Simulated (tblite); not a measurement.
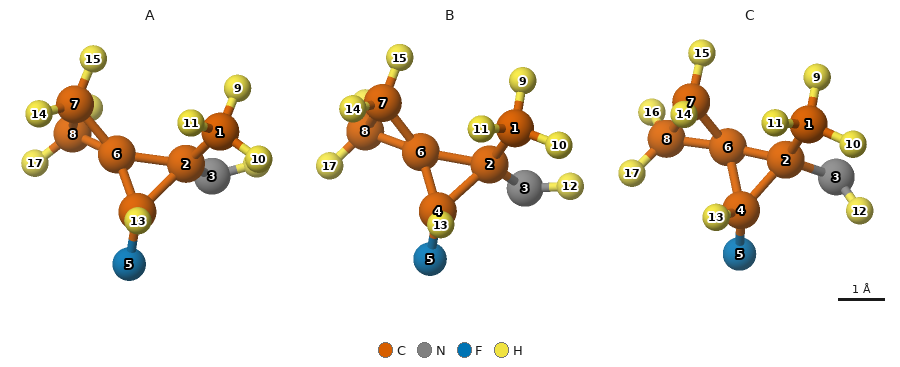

3 geometries from one relaxation of C$_{6}$H$_{9}$FN (multiplicity 2), in shuffled order. The picture is a ball-and-stick view, seen at a tilt.

Method: GFN2-xTB geometry optimisation, gas phase (tblite). 

Put them in the order of the run, from the start to the converged end.

C, B, A. They are steps 0, 15, 84, at +263.5 kJ/mol, +42.4 kJ/mol relative to the last. After 84 geometry steps the energy has fallen by 263.5 kJ/mol. H12 moves most after the best rigid fit: 1.33 Å. Largest moves by element: H 1.33 Å, F 0.81 Å, N 0.58 Å, C 0.57 Å. Some distances before and after: C2–C6 1.373 → 1.532 Å, C2–N3 1.452 → 1.345 Å, C2–C4 1.490 → 1.592 Å, C6–C8 1.387 → 1.477 Å. Bond angles that change, for instance: C2–C6–C8 171.4° → 135.3°, C4–C6–C8 112.3° → 137.5°, C4–C6–C7 117.3° → 138.4°. Groups turn about C2–N3 by about 70°.

The GFN2-xTB geometry optimisation behind this (17 atoms in its input) took 0.39 s (wall time) on one thread of Arm Neoverse V2, with a peak memory of 0.18 GiB. The host was shared, so the time is rough.
